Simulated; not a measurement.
# SiPH7O: nudged elastic band

The run: nudged elastic band of SiPH7O. Method and program: RKS LDA/6-31G*.

It belongs to a series of runs on one base structure; here: band between the two ends. Figures and captions count atoms from 1; the log counts them from 0 in places.

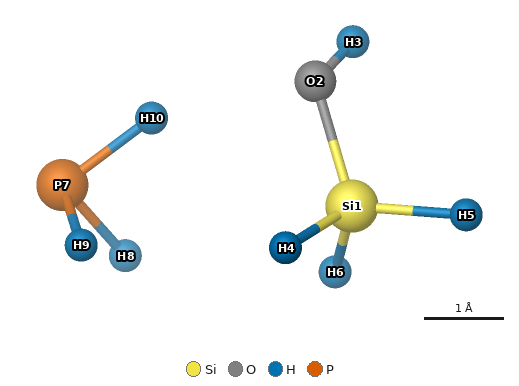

Fig. 1: The starting structure (ball-and-stick view, seen at a tilt; atoms are numbered from 1 in the order of the input). Bond lengths as drawn: H–O 0.98 Å, H–P 1.44 Å, H–Si 1.50 to 1.51 Å and O–Si 1.67 Å.

Input:
```yaml
crystal:
  periodic: [false, false, false]
  atoms:
    - { symbol: Si, position_ang: [-0.212198, 0.206194, 0.027783] }
    - { symbol: O, position_ang: [-0.066128, 0.221811, 1.686471] }
    - { symbol: H, position_ang: [-0.901364, 0.182473, 2.191663] }
    - { symbol: H, position_ang: [1.183435, 0.306662, -0.499733] }
    - { symbol: H, position_ang: [-1.021649, 1.373431, -0.470938] }
    - { symbol: H, position_ang: [-0.858287, -1.050157, -0.49554] }
    - { symbol: P, position_ang: [1.752785, -2.847552, 1.301358] }
    - { symbol: H, position_ang: [0.663043, -3.155579, 0.411942] }
    - { symbol: H, position_ang: [2.415587, -2.061722, 0.293853] }
    - { symbol: H, position_ang: [1.066275, -1.687061, 1.816241] }
basis:
  gaussian: { orbitals: "6-31G*" }
hamiltonian:
  xc: lda
neb:
  order_check: false
  images: 5
  f_tol: 0.05
  max_iterations: 60
  final_atoms:
    - { symbol: Si, position_ang: [0.35138313, -0.25711442, -0.38330042] }
    - { symbol: O, position_ang: [-0.58723438, -0.32084558, 2.21124726] }
    - { symbol: H, position_ang: [-0.97624741, -1.17809964, 2.48045584] }
    - { symbol: H, position_ang: [0.91793215, -0.22325036, -1.78182126] }
    - { symbol: H, position_ang: [0.46993363, 1.1301902, 0.16514731] }
    - { symbol: H, position_ang: [-1.08133758, -0.67620171, -0.4965467] }
    - { symbol: P, position_ang: [1.56563968, -1.69976636, 0.86904053] }
    - { symbol: H, position_ang: [0.63759313, -2.78498874, 0.70661298] }
    - { symbol: H, position_ang: [2.43632887, -2.1921041, -0.1656143] }
    - { symbol: H, position_ang: [0.28750777, -0.30931929, 2.65787876] }
  initial_path:
    images:
      - { positions_ang: [[-0.212198, 0.206194, 0.027783], [-0.066128, 0.221811, 1.686471], [-0.901364, 0.182473, 2.191663], [1.183435, 0.306662, -0.499733], [-1.021649, 1.373431, -0.470938], [-0.858287, -1.050157, -0.49554], [1.752785, -2.847552, 1.301358], [0.663043, -3.155579, 0.411942], [2.415587, -2.061722, 0.293853], [1.066275, -1.687061, 1.816241]] }
      - { positions_ang: [[-0.14396329, 0.13631449, 0.01858366], [-0.04502794, 0.14732827, 1.80104027], [-0.90408339, 0.02524559, 2.25098198], [1.24500666, 0.20641838, -0.49621762], [-0.91602675, 1.30981821, -0.4757819], [-0.80145867, -1.10015331, -0.49148912], [1.60274817, -2.55139338, 1.12787765], [0.613515, -3.14856094, 0.49625296], [2.43440365, -2.07242819, 0.19148423], [0.93638557, -1.46408911, 1.84036789]] }
      - { positions_ang: [[-0.07572858, 0.06643499, 0.00938431], [-0.02392788, 0.07284554, 1.91560953], [-0.90680279, -0.13198182, 2.31030096], [1.30657832, 0.10617475, -0.49270223], [-0.8104045, 1.24620543, -0.4806258], [-0.74463035, -1.15014963, -0.48743824], [1.45271134, -2.25523477, 0.95439731], [0.56398701, -3.14154288, 0.58056391], [2.45322029, -2.08313439, 0.08911547], [0.80649614, -1.24111723, 1.86449477]] }
      - { positions_ang: [[-0.00749387, -0.00344452, 0.00018497], [-0.00282782, -0.0016372, 2.0301788], [-0.90952218, -0.28920922, 2.36961994], [1.36814999, 0.00593113, -0.48918685], [-0.70478226, 1.18259264, -0.48546969], [-0.68780202, -1.20014594, -0.48338735], [1.3026745, -1.95907615, 0.78091696], [0.51445901, -3.13452481, 0.66487487], [2.47203694, -2.09384058, -0.0132533], [0.67660671, -1.01814534, 1.88862166]] }
      - { positions_ang: [[0.1121318, -0.08800115, -0.12764349], [-0.19763, -0.10803999, 2.09053495], [-0.93176392, -0.58550603, 2.40656524], [1.21807737, -0.0704627, -0.92006499], [-0.31321029, 1.16512516, -0.26859736], [-0.81898054, -1.02549787, -0.4877738], [1.39032956, -1.87263956, 0.81029149], [0.55550371, -3.01801279, 0.67878757], [2.46013425, -2.12659509, -0.0640403], [0.54690706, -0.78186999, 2.14504069]] }
      - { positions_ang: [[0.23175747, -0.17255778, -0.25547195], [-0.39243219, -0.21444279, 2.15089111], [-0.95400567, -0.88180283, 2.44351054], [1.06800476, -0.14685653, -1.35094313], [0.07836167, 1.14765768, -0.05172503], [-0.95015906, -0.85084979, -0.49216025], [1.47798462, -1.78620296, 0.83966601], [0.59654842, -2.90150076, 0.69270027], [2.44823156, -2.15934959, -0.1148273], [0.41720742, -0.54559464, 2.40145973]] }
      - { positions_ang: [[0.35138313, -0.25711442, -0.38330042], [-0.58723438, -0.32084558, 2.21124726], [-0.97624741, -1.17809964, 2.48045584], [0.91793215, -0.22325036, -1.78182126], [0.46993363, 1.1301902, 0.16514731], [-1.08133758, -0.67620171, -0.4965467], [1.56563968, -1.69976636, 0.86904053], [0.63759313, -2.78498874, 0.70661298], [2.43632887, -2.1921041, -0.1656143], [0.28750777, -0.30931929, 2.65787876]] }
```

Run on 1 thread of Arm Neoverse V1, 24 GiB of memory available, shared host.

Run as:
```bash
dft run input.yaml --threads 1 --pin off --max-ram 2048MiB --backend cpu --events-out ev --progress --plain --runs-dir out
```

What the program printed:
```
Engine: dft, aarch64-unknown-linux-gnu
Functional definition: SPW92
  exchange = slater_x
  correlation = pw_c
875 factors; their error is unknown
mean field evaluation 1: about -19238.4082 eV, gradient 5.3e1 eV
mean field evaluation 2: about -19213.2175 eV, gradient 1.2e2 eV
mean field evaluation 4: about -19243.5977 eV, gradient 4.8e0 eV
mean field evaluation 8: about -19243.6697 eV, gradient 5.6e-2 eV
mean field evaluation 16: about -19243.6170 eV, gradient 4.8e-5 eV
mean field -19243.61702379 eV, -707.1898818321 hartree, gradient 4.8e-5 eV, S^2 0.000000; 0 other end points of the search recorded, 0 dependent functions left out
the calculation of the forces begins
reference -19243.61705913 eV, -707.1898831307 hartree; 22, 22 occupied and 45, 45 virtual orbitals, 875 factors
875 factors; their error is unknown
mean field evaluation 32: about -19243.2220 eV, gradient 1.4e-5 eV
mean field -19243.22198800 eV, -707.1753645346 hartree, gradient 1.4e-5 eV, S^2 0.000000; 0 other end points of the search recorded, 0 dependent functions left out
[... from here on the field's lines of each further geometry are left out, up to the last ...]
NEB iter   1: max|band force component| = 4.675e0 eV/Å  barrier→ = 3.0881 eV  barrier← = 2.6930 eV  Δτ_max = 0.2000 Å  (172 SCF iters)
NEB iter   2: max|band force component| = 1.749e0 eV/Å  barrier→ = 2.1372 eV  barrier← = 1.7421 eV  Δτ_max = 0.2000 Å  (140 SCF iters)
NEB iter   3: max|band force component| = 1.247e0 eV/Å  barrier→ = 1.8183 eV  barrier← = 1.4232 eV  Δτ_max = 0.1920 Å  (140 SCF iters)
NEB iter   4: max|band force component| = 1.362e0 eV/Å  barrier→ = 1.5278 eV  barrier← = 1.1328 eV  Δτ_max = 0.0986 Å  (134 SCF iters)
NEB iter   5: max|band force component| = 8.213e-1 eV/Å  barrier→ = 1.5126 eV  barrier← = 1.1176 eV  Δτ_max = 0.0991 Å  (133 SCF iters)
NEB iter   6: max|band force component| = 5.990e-1 eV/Å  barrier→ = 1.5589 eV  barrier← = 1.1639 eV  CI = image 2  Δτ_max = 0.0998 Å  (136 SCF iters)
NEB iter   7: max|band force component| = 5.903e-1 eV/Å  barrier→ = 1.5564 eV  barrier← = 1.1614 eV  CI = image 2  Δτ_max = 0.1009 Å  (131 SCF iters)
NEB iter   8: max|band force component| = 5.501e-1 eV/Å  barrier→ = 1.5672 eV  barrier← = 1.1722 eV  CI = image 2  Δτ_max = 0.1002 Å  (130 SCF iters)
NEB iter   9: max|band force component| = 7.224e-1 eV/Å  barrier→ = 1.5713 eV  barrier← = 1.1762 eV  CI = image 2  Δτ_max = 0.1003 Å  (129 SCF iters)
NEB iter  10: max|band force component| = 5.384e-1 eV/Å  barrier→ = 1.5408 eV  barrier← = 1.1457 eV  CI = image 2  Δτ_max = 0.1000 Å  (125 SCF iters)
NEB iter  11: max|band force component| = 3.374e-1 eV/Å  barrier→ = 1.5064 eV  barrier← = 1.1114 eV  CI = image 2  Δτ_max = 0.1993 Å  (131 SCF iters)
NEB iter  12: max|band force component| = 2.734e-1 eV/Å  barrier→ = 1.4937 eV  barrier← = 1.0986 eV  CI = image 2  Δτ_max = 0.0942 Å  (131 SCF iters)
NEB iter  13: max|band force component| = 1.554e-1 eV/Å  barrier→ = 1.4903 eV  barrier← = 1.0953 eV  CI = image 2  Δτ_max = 0.1332 Å  (127 SCF iters)
NEB iter  14: max|band force component| = 2.272e-1 eV/Å  barrier→ = 1.4885 eV  barrier← = 1.0935 eV  CI = image 2  Δτ_max = 0.0523 Å  (130 SCF iters)
NEB iter  15: max|band force component| = 1.578e-1 eV/Å  barrier→ = 1.4880 eV  barrier← = 1.0930 eV  CI = image 2  Δτ_max = 0.0666 Å  (128 SCF iters)
NEB iter  16: max|band force component| = 5.964e-2 eV/Å  barrier→ = 1.4877 eV  barrier← = 1.0927 eV  CI = image 2  Δτ_max = 0.0270 Å  (119 SCF iters)
the calculation of the forces begins
reference -19243.20126598 eV, -707.1746030146 hartree; 22, 22 occupied and 45, 45 virtual orbitals, 875 factors
875 factors; their error is unknown
mean field -19242.12957421 eV, -707.1352190683 hartree, gradient 2.3e-5 eV, S^2 0.000000; 1 other end points of the search recorded, 0 dependent functions left out
the calculation of the forces begins
reference -19242.12960718 eV, -707.1352202799 hartree; 22, 22 occupied and 45, 45 virtual orbitals, 875 factors
NEB iter  17: max|band force component| = 4.182e-2 eV/Å  barrier→ = 1.4874 eV  barrier← = 1.0924 eV  CI = image 2  Δτ_max = 0.0000 Å  (253 SCF iters)
```

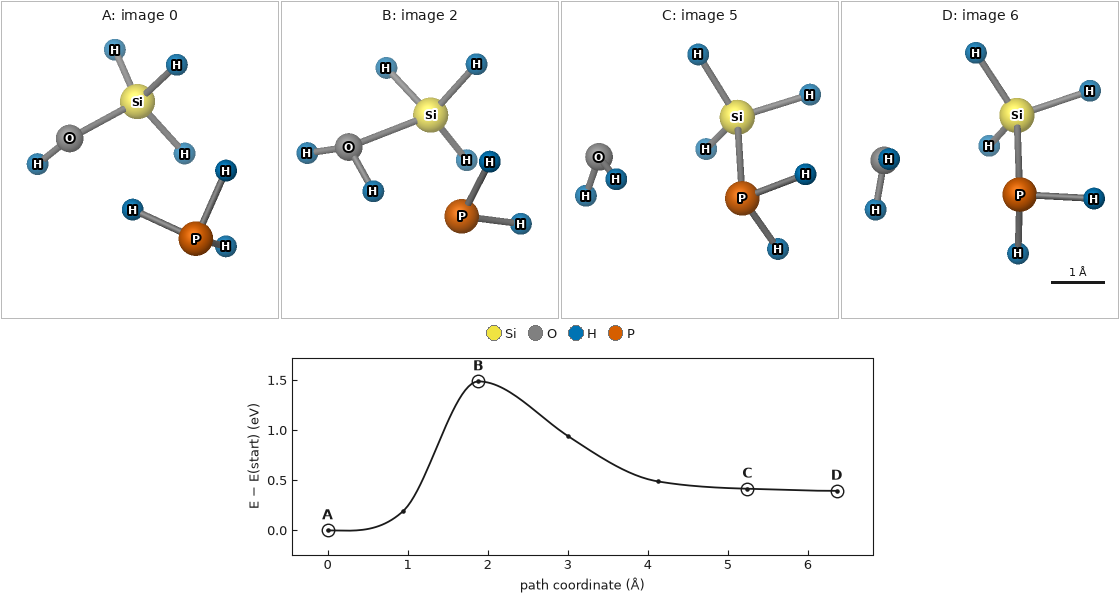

Fig. 2: Images of the last band (counted from 0; ball-and-stick, seen at a tilt) above the energy along the path; the line is a cubic interpolation that uses the forces. The highest image is number 2, 1.487 eV above the start and 1.092 eV above the end (the climbing image); the end lies 0.395 eV above the start. The path is 6.36 Å long. The band converged in 17 iterations.

```
Total energy: -19242.12960718 eV, -707.1352202799 hartree
Atom 0 at     0.010519    -0.252998     0.007254 Å, force     0.006012    -0.009991    -0.032098 eV/Å
Atom 1 at     0.099450    -0.034063     1.836812 Å, force     0.011824     0.022174     0.028503 eV/Å
Atom 2 at    -0.680856     0.349669     2.315724 Å, force    -0.007111    -0.004854    -0.014067 eV/Å
Atom 3 at     1.184061     0.030740    -0.879420 Å, force    -0.008013     0.002032     0.011730 eV/Å
Atom 4 at    -0.763441     1.057185    -0.041294 Å, force    -0.003780     0.004796     0.000036 eV/Å
Atom 5 at    -0.984103    -1.230682    -0.541438 Å, force    -0.000187     0.002898     0.004727 eV/Å
Atom 6 at     1.351251    -2.423168     1.108312 Å, force     0.004380    -0.003989    -0.002009 eV/Å
Atom 7 at     0.825142    -3.041432    -0.067118 Å, force    -0.000553    -0.003700    -0.002046 eV/Å
Atom 8 at     2.540315    -1.910632     0.501013 Å, force    -0.003979     0.000010    -0.000397 eV/Å
Atom 9 at     0.439160    -1.056119     2.023255 Å, force     0.001406    -0.009375     0.005621 eV/Å
Dipole moment:    -0.388888     0.403697     0.224511 e Å
this run last wrote the band of iteration 17 to [file]
```

The last band as extended XYZ (Å, eV, eV/Å):
```
10
Properties=species:S:1:pos:R:3:forces:R:3 image=0 energy=-19243.61702
Si   -0.2122    0.2062    0.0278    0.0019  -0.0088  -0.0073
O    -0.0661    0.2218    1.6865   -0.0132  -0.0058   0.0274
H    -0.9014    0.1825    2.1917    0.0205   0.0041  -0.0256
H     1.1834    0.3067   -0.4997   -0.0061  -0.0029   0.0022
H    -1.0216    1.3734   -0.4709   -0.0079   0.0093   0.0002
H    -0.8583   -1.0502   -0.4955    0.0013   0.0031   0.0004
P     1.7528   -2.8476    1.3014   -0.0032  -0.0026  -0.0156
H     0.6630   -3.1556    0.4119    0.0082  -0.0018   0.0001
H     2.4156   -2.0617    0.2939   -0.0039  -0.0064   0.0107
H     1.0663   -1.6871    1.8162    0.0024   0.0117   0.0074
10
Properties=species:S:1:pos:R:3:forces:R:3 image=1 energy=-19243.42570
Si   -0.1599   -0.0069    0.0490   -0.1719   0.2537   0.0359
O     0.0659    0.0706    1.7158   -0.0298   0.1139  -0.1290
H    -0.7067    0.3885    2.2253   -0.0058   0.0587  -0.0918
H     1.1484    0.0409   -0.6827   -0.0318  -0.0020   0.2019
H    -0.9356    1.2279   -0.2609   -0.1637   0.1829  -0.2314
H    -0.9481   -1.1923   -0.4446    0.0313   0.0476   0.1047
P     1.5464   -2.6955    1.2583    0.1947  -0.3004   0.1567
H     0.7828   -2.9216    0.0565   -0.0681   0.1182   0.1345
H     2.4844   -1.8470    0.5719   -0.0663   0.0456   0.0698
H     0.7438   -1.5761    1.7745    0.3115  -0.5181  -0.2512
10
Properties=species:S:1:pos:R:3:forces:R:3 image=2 energy=-19242.12957
Si    0.0105   -0.2530    0.0073    0.0060  -0.0100  -0.0321
O     0.0994   -0.0341    1.8368    0.0118   0.0222   0.0285
H    -0.6809    0.3497    2.3157   -0.0071  -0.0049  -0.0141
H     1.1841    0.0307   -0.8794   -0.0080   0.0020   0.0117
H    -0.7634    1.0572   -0.0413   -0.0038   0.0048   0.0000
H    -0.9841   -1.2307   -0.5414   -0.0002   0.0029   0.0047
P     1.3513   -2.4232    1.1083    0.0044  -0.0040  -0.0020
H     0.8251   -3.0414   -0.0671   -0.0006  -0.0037  -0.0020
H     2.5403   -1.9106    0.5010   -0.0040   0.0000  -0.0004
H     0.4392   -1.0561    2.0233    0.0014  -0.0094   0.0056
10
Properties=species:S:1:pos:R:3:forces:R:3 image=3 energy=-19242.67608
Si    0.1810   -0.3958   -0.1844    0.0930  -0.0784  -0.1214
O    -0.0115   -0.0259    2.1650   -0.0139   0.0409   0.1569
H    -0.8614    0.2805    2.5401   -0.0960  -0.0583   0.1229
H     1.0698   -0.1803   -1.3830   -0.0716  -0.1067  -0.2587
H    -0.3209    1.0012    0.0659    0.2142  -0.0456   0.0614
H    -1.0423   -1.1636   -0.6110   -0.0359   0.0249  -0.0373
P     1.2832   -2.1294    0.9129   -0.0412   0.1450  -0.0962
H     0.9511   -3.0479   -0.1370    0.0680   0.0027  -0.0327
H     2.6156   -1.8909    0.4476    0.0434   0.0191  -0.0267
H     0.1570   -0.9595    2.4469   -0.1600   0.0562   0.2318
10
Properties=species:S:1:pos:R:3:forces:R:3 image=4 energy=-19243.12777
Si    0.2609   -0.4232   -0.3697    0.0379   0.0071  -0.0316
O    -0.2505   -0.0343    2.3797   -0.0099   0.0454   0.0166
H    -1.1690    0.0127    2.7086   -0.0515  -0.0685   0.0369
H     0.8153   -0.4185   -1.7704   -0.0444  -0.0449  -0.0842
H     0.3342    0.9731    0.1443    0.1094  -0.0022   0.0149
H    -1.1611   -0.8937   -0.4538   -0.0252   0.0267   0.0271
P     1.3482   -2.0042    0.8371   -0.0028  -0.0045  -0.0145
H     1.1077   -3.0294   -0.1426    0.0267  -0.0004   0.0173
H     2.6772   -1.7447    0.3607    0.0024   0.0359  -0.0137
H     0.0586   -0.9492    2.5692   -0.0425   0.0054   0.0313
10
Properties=species:S:1:pos:R:3:forces:R:3 image=5 energy=-19243.20123
Si    0.3117   -0.3402   -0.3532   -0.0024   0.0057   0.0001
O    -0.5138   -0.0917    2.3465   -0.0056   0.0303  -0.0123
H    -1.2742   -0.6895    2.4907    0.0069  -0.0325   0.0023
H     0.7344   -0.4378   -1.7991    0.0001  -0.0012   0.0012
H     0.5955    1.0508    0.1118    0.0054  -0.0028  -0.0020
H    -1.1466   -0.6767   -0.3027    0.0012   0.0063   0.0025
P     1.4772   -1.8467    0.8737    0.0066   0.0061  -0.0050
H     0.9103   -2.9913    0.2140   -0.0049  -0.0004   0.0100
H     2.6600   -1.8650    0.0577   -0.0014  -0.0055  -0.0037
H     0.2669   -0.6234    2.6237   -0.0059  -0.0061   0.0068
10
Properties=species:S:1:pos:R:3:forces:R:3 image=6 energy=-19243.22199
Si    0.3514   -0.2571   -0.3833    0.0033   0.0059  -0.0010
O    -0.5872   -0.3208    2.2112   -0.0036  -0.0007  -0.0012
H    -0.9762   -1.1781    2.4805   -0.0004   0.0010  -0.0019
H     0.9179   -0.2233   -1.7818   -0.0008  -0.0004  -0.0023
H     0.4699    1.1302    0.1651   -0.0004  -0.0030   0.0004
H    -1.0813   -0.6762   -0.4965   -0.0025  -0.0016   0.0020
P     1.5656   -1.6998    0.8690   -0.0050  -0.0041  -0.0012
H     0.6376   -2.7850    0.7066    0.0039   0.0001  -0.0022
H     2.4363   -2.1921   -0.1656   -0.0001   0.0011   0.0042
H     0.2875   -0.3093    2.6579    0.0057   0.0016   0.0032
```

Summary:

- outcome: converged
- highest image above the start: 1.487 eV
- highest image above the end: 1.092 eV
- wall time: 2.1 min
- peak memory: 0.12 GiB

Whether the highest image is a saddle point, and of what order, was not checked.
